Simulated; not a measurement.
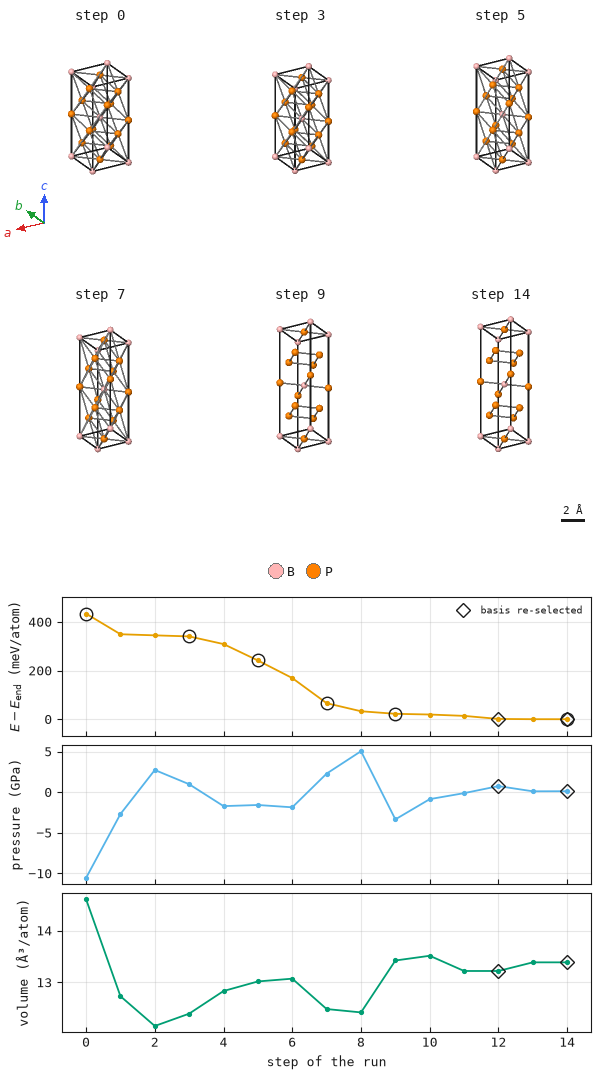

Frames of a relaxation of crystalline BP3 (built on the TiAl3 (D0_22)_139 type) (coarse preliminary run), marked on the history of the run. A ball-and-stick model of the conventional cell (2 times the calculation's cell), seen from a free direction. Lengths and directions refer to the drawn axes.

Case: TiAl3 (D0_22) type (I4/mmm, No. 139).

Method: DFT PBE, scalar-relativistic, plane waves, PAW. Settings: plane-wave cutoff 420 eV; k-point mesh 6 × 6 × 6; occupations gaussian; smearing width 0.1 eV; no spin polarisation; cell and atoms relaxed; force threshold 0.04 eV/Å; at most 70 steps.

Q: What happens along the run?

A: Over 12 accepted moves (14 points after the start) the energy falls by 434 meV per atom. All forces vanish by symmetry, so only the cell relaxes. The pressure goes from −10.55 to 0.12 GPa. At 2 points the geometry stayed and the basis and grid were re-selected for the new cell (energy shift of 12.6 meV per atom at most each time). The atoms keep their places relative to the cell (all moves are under 0.005 Å). Cell: a = b 3.740 → 3.145 Å (−15.9 %), c 8.354 → 10.829 Å (+29.6 %). Volume −8.3 %. Some distances before and after: B–P 2.644 → 2.224 Å, P–P 2.644 → 2.224 Å, P–P 2.803 → 3.131 Å, B–P 2.803 → 3.131 Å. The space group stays I4/mmm (No. 139). Energy changes below include the shifts from bases selected anew. From step 0 to 3: volume −15.1 %, energy −93.6 meV per atom. From step 3 to 5: volume +5.0 %, energy −99.0 meV per atom. From step 5 to 7: volume −4.1 %, energy −176 meV per atom. From step 7 to 9: volume +7.5 %, energy −43.7 meV per atom. From step 9 to 14: volume −0.3 %, energy −22.2 meV per atom.

```json
{"step": "0", "E − E(0), meV/atom": "0.00", "pressure, GPa": "-10.55", "volume, Å³/atom": "14.604", "note": ""}
{"step": "1", "E − E(0), meV/atom": "-84.72", "pressure, GPa": "-2.69", "volume, Å³/atom": "12.734", "note": ""}
{"step": "2", "E − E(0), meV/atom": "-89.26", "pressure, GPa": "2.73", "volume, Å³/atom": "12.160", "note": ""}
{"step": "3", "E − E(0), meV/atom": "-93.63", "pressure, GPa": "0.98", "volume, Å³/atom": "12.398", "note": ""}
{"step": "4", "E − E(0), meV/atom": "-125.13", "pressure, GPa": "-1.71", "volume, Å³/atom": "12.834", "note": ""}
{"step": "5", "E − E(0), meV/atom": "-192.62", "pressure, GPa": "-1.58", "volume, Å³/atom": "13.019", "note": ""}
{"step": "6", "E − E(0), meV/atom": "-264.89", "pressure, GPa": "-1.86", "volume, Å³/atom": "13.073", "note": ""}
{"step": "7", "E − E(0), meV/atom": "-368.25", "pressure, GPa": "2.29", "volume, Å³/atom": "12.487", "note": ""}
{"step": "8", "E − E(0), meV/atom": "-401.40", "pressure, GPa": "5.04", "volume, Å³/atom": "12.422", "note": ""}
{"step": "9", "E − E(0), meV/atom": "-411.92", "pressure, GPa": "-3.35", "volume, Å³/atom": "13.423", "note": ""}
{"step": "10", "E − E(0), meV/atom": "-414.80", "pressure, GPa": "-0.86", "volume, Å³/atom": "13.514", "note": ""}
{"step": "11", "E − E(0), meV/atom": "-420.41", "pressure, GPa": "-0.12", "volume, Å³/atom": "13.221", "note": ""}
{"step": "12", "E − E(0), meV/atom": "-433.01", "pressure, GPa": "0.75", "volume, Å³/atom": "13.221", "note": "same geometry, new basis"}
{"step": "13", "E − E(0), meV/atom": "-434.07", "pressure, GPa": "0.11", "volume, Å³/atom": "13.388", "note": ""}
{"step": "14", "E − E(0), meV/atom": "-434.14", "pressure, GPa": "0.12", "volume, Å³/atom": "13.388", "note": "same geometry, new basis"}
```

The PBE cell relaxation behind this (4 atoms in its input) took 14 s on one thread of Intel Xeon 6975P-C (Granite Rapids), with a peak memory of 0.39 GiB. Launch command: `dft run input.yaml --threads 1 --pin off --max-ram 2560MiB --backend cpu --events-out ev --progress --plain --runs-dir out`. The host was shared, and the program was a development build.
